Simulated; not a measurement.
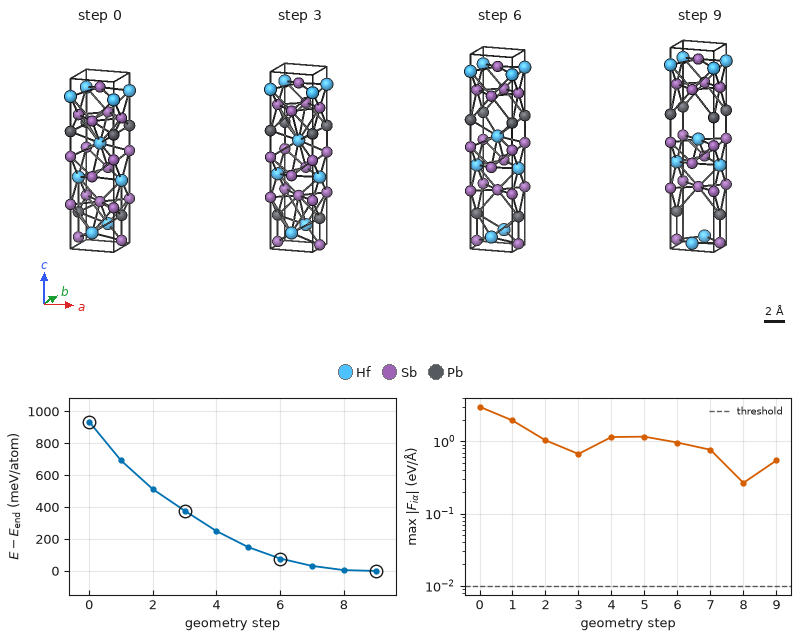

Frames of a relaxation of a crystal of Hf₂Sb₄Pb (built on the Nd2Sn4Rh-38 type type), marked on the history of the run. A ball-and-stick model of the conventional cell (2 times the calculation's cell), seen slightly off an axis. Lengths and directions refer to the drawn axes.

All numbers below come from DFT, PBEsol, plane waves, PAW.

Input file:
```yaml
crystal:
  lattice:
    - [4.72410552, 0.0, 0.0]
    - [0.0, 2.36098566, 8.96169554]
    - [0.0, -2.36098566, 8.96169554]
  atoms:
    - { symbol: Hf, position: [0.0, 0.1050535, 0.1050535] }
    - { symbol: Hf, position: [0.5, 0.8964185, 0.8964185] }
    - { symbol: Sb, position: [0.0, 0.4575665, 0.4575665] }
    - { symbol: Sb, position: [0.5, 0.56675, 0.56675] }
    - { symbol: Sb, position: [0.0, 0.7389945, 0.7389945] }
    - { symbol: Sb, position: [0.5, 0.2397155, 0.2397155] }
    - { symbol: Pb, position: [0.0, 0.310501, 0.310501] }
kpoints:
  mp_grid: { grid: [6, 6, 6] }
hamiltonian:
  xc: pbesol
scf:
  occupations: { method: fermi_dirac, width: 0.03 }
relax:
  f_tol: 0.01
  cell: {}
  max_steps: 120
output:
  write_density: true
  write_potential: true
  elf: true
  volumetric_format: npy
```

Launched with:
```bash
dft run input.yaml --threads 4 --pin off --max-ram 4608MiB --backend cpu --events-out ev --progress --plain --runs-dir out
```

### What happens along the run?

The run was cut off at its time limit before the relaxation converged, so the last structure is only a point on the way. The energy falls by 936 meV per atom in 9 geometry steps. The largest force component goes from 3 to 0.54 eV/Å. Pressure: 1.26 GPa at the start and 0.07 GPa at the end. Hf2 moves most relative to the cell: 1.43 Å along −c. Largest moves by element: Hf 1.43 Å, Sb 0.86 Å, Pb 0.43 Å. The drawn cell changes as follows: a 4.724 → 4.734 Å (+0.2 %), b 4.722 → 3.721 Å (−21.2 %), c 17.923 → 21.180 Å (+18.2 %); the volume changes by −6.7 %. Among the contacts that change: Hf2–Sb5 3.680 → 6.109 Å, Hf2–Sb6 3.669 → 5.895 Å, Hf1–Pb7 3.682 → 5.197 Å, Hf2–Sb4 3.859 → 2.855 Å. Near contacts open, among them: Hf2–Sb5 (3.68 → 6.11 Å), Hf2–Sb6 (3.67 → 5.90 Å). Bond angles that change, for instance: Sb5–Pb7–Sb5 123.0° → 67.1°, Sb3–Hf2–Sb3 143.7° → 174.9°, Sb3–Pb7–Sb5 118.5° → 146.4°. The space group stays Amm2 (No. 38). The run took 5.7 min on 4 threads of Arm Neoverse V1 (shared host), peak memory 1.1 GiB. From step 0 to 3: Sb5 moves most (0.56 Å), volume −8.0 %, energy −558 meV per atom. From step 3 to 6: Hf2 moves most (0.62 Å), volume −3.6 %, energy −300 meV per atom. From step 6 to 9: Hf2 moves most (0.69 Å), volume +5.2 %, energy −78.0 meV per atom.

```tsv
step	E − E(0), meV/atom	largest force component, eV/Å	pressure, GPa	volume, Å³/atom
0	0.00	3.0147	1.26	28.558
1	-242.96	1.9438	-2.23	28.579
2	-423.10	1.0340	-1.53	27.350
3	-558.27	0.6696	0.00	26.268
4	-686.24	1.1476	0.87	25.651
5	-787.15	1.1601	0.55	25.509
6	-858.33	0.9622	0.84	25.326
7	-904.65	0.7649	0.53	25.617
8	-930.96	0.2663	1.10	25.838
9	-936.34	0.5442	0.07	26.644
```
